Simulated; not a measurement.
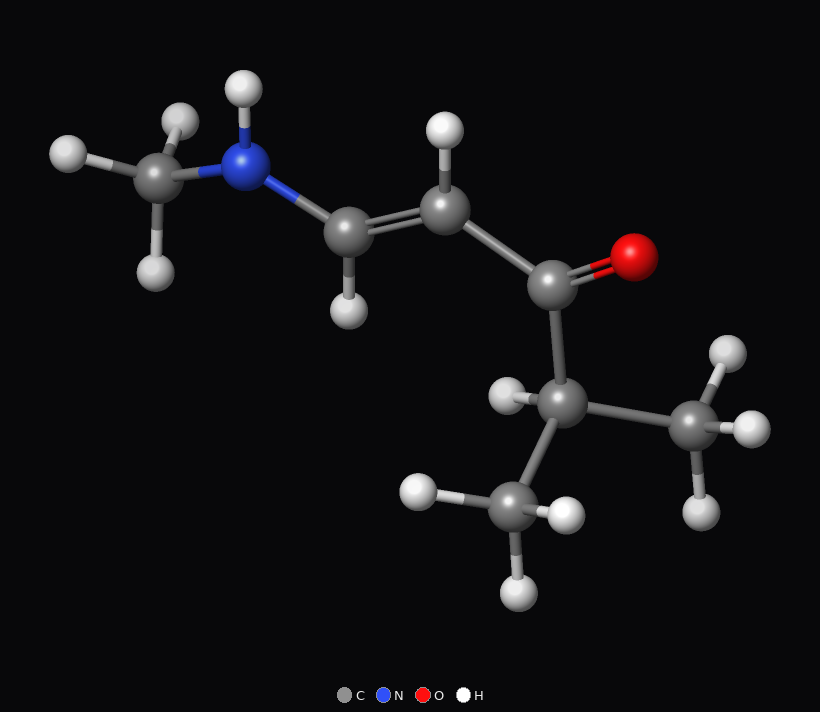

The structure as it stands in the input.

Input file:

```yaml
crystal:
  periodic: [false, false, false]
  atoms:
    - {symbol: C, position_ang: [-2.453997, -2.653464, 0.867650]}
    - {symbol: N, position_ang: [-2.097260, -1.314407, 1.254661]}
    - {symbol: C, position_ang: [-1.156664, -0.590354, 0.612549]}
    - {symbol: C, position_ang: [-0.954519, 0.738496, 0.741407]}
    - {symbol: C, position_ang: [0.109151, 1.492645, 0.105611]}
    - {symbol: O, position_ang: [0.208758, 2.693490, 0.294867]}
    - {symbol: C, position_ang: [1.142887, 0.781540, -0.764280]}
    - {symbol: C, position_ang: [2.326946, 0.386024, 0.117094]}
    - {symbol: C, position_ang: [1.583190, 1.679256, -1.908583]}
    - {symbol: H, position_ang: [-1.566741, -3.170403, 0.498279]}
    - {symbol: H, position_ang: [-2.825503, -3.207120, 1.731612]}
    - {symbol: H, position_ang: [-3.218612, -2.682010, 0.081528]}
    - {symbol: H, position_ang: [-2.765773, -0.803401, 1.807719]}
    - {symbol: H, position_ang: [-0.515544, -1.184708, -0.031674]}
    - {symbol: H, position_ang: [-1.607480, 1.328274, 1.379284]}
    - {symbol: H, position_ang: [0.704630, -0.128425, -1.185985]}
    - {symbol: H, position_ang: [2.777873, 1.278169, 0.558214]}
    - {symbol: H, position_ang: [2.023429, -0.275615, 0.931881]}
    - {symbol: H, position_ang: [3.091257, -0.125898, -0.473068]}
    - {symbol: H, position_ang: [1.982676, 2.616310, -1.518937]}
    - {symbol: H, position_ang: [2.355593, 1.186940, -2.504794]}
    - {symbol: H, position_ang: [0.746499, 1.924659, -2.566437]}
basis:
  gaussian: {orbitals: "6-31G*"}
hamiltonian: {xc: {name: r2SCAN}, dispersion: rvv10}
md: {timestep: 2 fs, n_steps: 20, ensemble: nve, temperature: 1000, initial_velocities: maxwell_boltzmann, seed: 679}
```

Command:

```sh
dft run in.yaml --threads 4 --pin off --events-out ev --progress --plain --max-ram 63488MiB --backend cpu
```

Output (its end):

```
mean field -10996.42650552 eV, -404.1112204322 hartree, gradient 2.5e-5 eV, S^2 0.000000; 0 other end points of the search recorded, 0 dependent functions left out
the calculation of the forces begins
reference -10996.42651502 eV, -404.1112207814 hartree; 35, 35 occupied and 126, 126 virtual orbitals, 2048 factors
2048 factors; their error is unknown
mean field -10996.42650552 eV, -404.1112204322 hartree, gradient 1.7e-5 eV, S^2 0.000000; 1 other end points of the search recorded, 0 dependent functions left out
the calculation of the forces begins
reference -10996.42651502 eV, -404.1112207814 hartree; 35, 35 occupied and 126, 126 virtual orbitals, 2048 factors
md step    20: t =    40.00 fs  T =   427.8 K  F+E_penalty+E_count = -10996.42650552 eV  E_kin = 1.105967 eV  conserved = -10995.32053861 eV  (55 SCF iters)
Total energy: -10996.42651502 eV, -404.1112207814 hartree
Atom 0 at    -2.444745    -2.695999     0.809972 Å, force     0.467448    -0.349341     0.728114 eV/Å
Atom 1 at    -2.018117    -1.381934     1.201314 Å, force    -0.240867     2.411947     1.063552 eV/Å
Atom 2 at    -1.141478    -0.513032     0.608736 Å, force    -0.419558     0.118105    -0.217443 eV/Å
Atom 3 at    -0.823468     0.769935     0.958602 Å, force     0.344773    -0.084339    -1.301752 eV/Å
Atom 4 at     0.170023     1.549558     0.092509 Å, force    -3.579703    -1.143707     1.589587 eV/Å
Atom 5 at     0.168431     2.746644     0.251288 Å, force     0.785908     1.972904    -0.302073 eV/Å
Atom 6 at     1.081865     0.811080    -0.789874 Å, force     2.204188     1.266430    -1.184211 eV/Å
Atom 7 at     2.107311     0.346716     0.201139 Å, force     0.782906    -0.150232     0.008381 eV/Å
Atom 8 at     1.642284     1.595558    -1.986957 Å, force     3.927969    -1.830857     5.166905 eV/Å
Atom 9 at    -1.581247    -3.208570     0.358578 Å, force    -0.357939    -0.013429    -0.120189 eV/Å
Atom 10 at    -2.735953    -3.248589     1.713806 Å, force     0.353713    -0.034166     0.109424 eV/Å
Atom 11 at    -3.338133    -2.766916     0.198213 Å, force    -0.190801     0.370080    -0.802699 eV/Å
Atom 12 at    -2.513550    -0.835418     1.933691 Å, force    -0.019036    -1.307749    -0.407061 eV/Å
Atom 13 at    -0.729608    -0.788861    -0.337357 Å, force     0.548847    -1.116694    -0.396489 eV/Å
Atom 14 at    -1.444779     1.373375     1.623111 Å, force     0.403440    -0.065208     0.328236 eV/Å
Atom 15 at     0.698762     0.005202    -1.310030 Å, force    -1.553367    -2.370416    -0.394567 eV/Å
Atom 16 at     2.655523     1.173687     0.639042 Å, force    -0.366089     0.433535     0.715408 eV/Å
Atom 17 at     1.612777    -0.310958     0.880763 Å, force    -0.258125    -0.066182     1.315827 eV/Å
Atom 18 at     2.896556    -0.252786    -0.164034 Å, force     1.027577    -0.940097    -1.374089 eV/Å
Atom 19 at     1.978257     2.525941    -1.655370 Å, force     1.350171     1.669377     0.478896 eV/Å
Atom 20 at     2.320517     1.035899    -2.592908 Å, force     1.284063    -0.532935     0.129084 eV/Å
Atom 21 at     0.965481     1.795876    -2.608716 Å, force    -6.495518     1.762973    -5.132842 eV/Å
Dipole moment:    -0.434332    -1.075077    -0.013216 e Å
```

Self-consistency was reached.

Timing: the calculation behind this (22 atoms in its input) took 1.9 min of wall time on 4 threads of AMD EPYC 7R13. The host was shared, so the time is rough. The program was a development build.
